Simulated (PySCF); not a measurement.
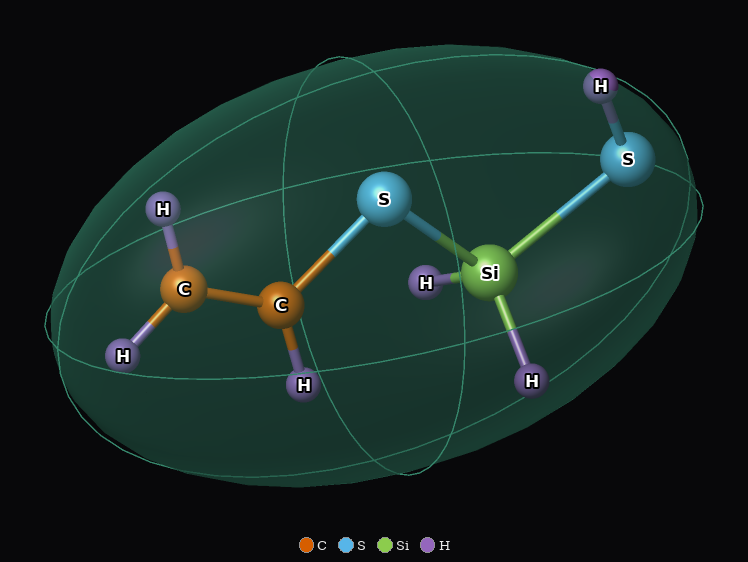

The ellipsoid shows the static dipole polarisability: its half-axes are proportional to the principal values. The computed structure is the end point of a GFN2-xTB optimisation. No frequency run is at hand to confirm it as a minimum. Method: CAM-B3LYP/def2-SVPD (PySCF 2.14.0).

> Give the principal values, the mean and the anisotropy.

Principal values 69.6, 81.8, 134.3 bohr³; mean 95.2 bohr³ (14.11 Å³); anisotropy 59.6 bohr³, so the longest axis is 1.93 times the shortest.

The geometry is semi-empirical. Around Si such bond lengths and angles can be off by a tenth of an ångström or more and by several degrees, and values that hang on the shape move with them.

Run time: the TDDFT CAM-B3LYP/def2-SVPD run behind this (11 atoms in its input) took 46 s of wall time on one thread of Arm Neoverse N1, with a peak memory of 0.72 GiB. The host was shared with other jobs, which can slow a run.
